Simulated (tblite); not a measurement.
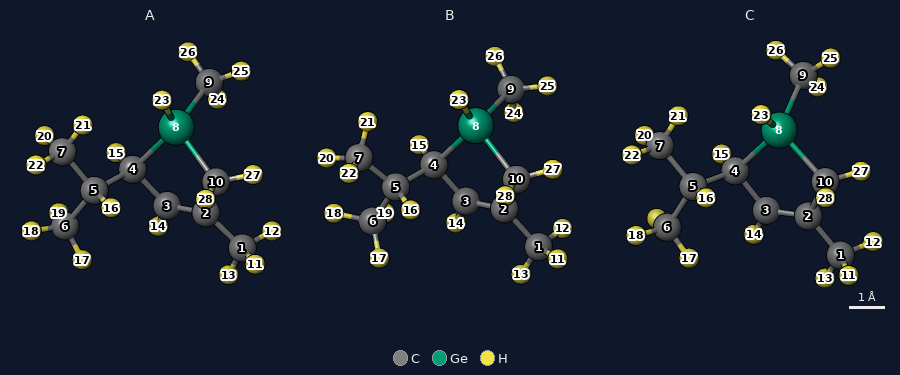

3 geometries from one relaxation of C$_{9}$H$_{18}$Ge, in shuffled order. A ball-and-stick model, seen at a tilt.

Theory: tblite 0.8.0, GFN2-xTB geometry optimisation, gas phase. 

> Order the frames from highest to lowest energy.

B, A, C. They are steps 0, 33, 149, at +29.2 kcal/mol, +2.44 kcal/mol relative to the last. After 149 geometry steps the energy has fallen by 29.2 kcal/mol. The largest move after the best rigid fit is that of H20, 1.11 Å. Largest moves by element: H 1.11 Å, C 0.56 Å, Ge 0.16 Å. Some distances before and after: C4–Ge8 1.901 → 2.007 Å, C3–H14 1.141 → 1.082 Å, C5–C7 1.467 → 1.525 Å, C4–C5 1.482 → 1.537 Å. Among the angles between lasting bonds that change: C4–C5–C7 119.6° → 109.7°, C9–Ge8–C10 104.3° → 113.0°, C4–Ge8–C9 107.8° → 115.0°. Among other motions, torsion angles change about C5–C6 by about 50°, C5–C7 by about 35°, C1–C2 by about 30°. Cost: 3.9 s on 1 thread of AMD EPYC, on a shared host.
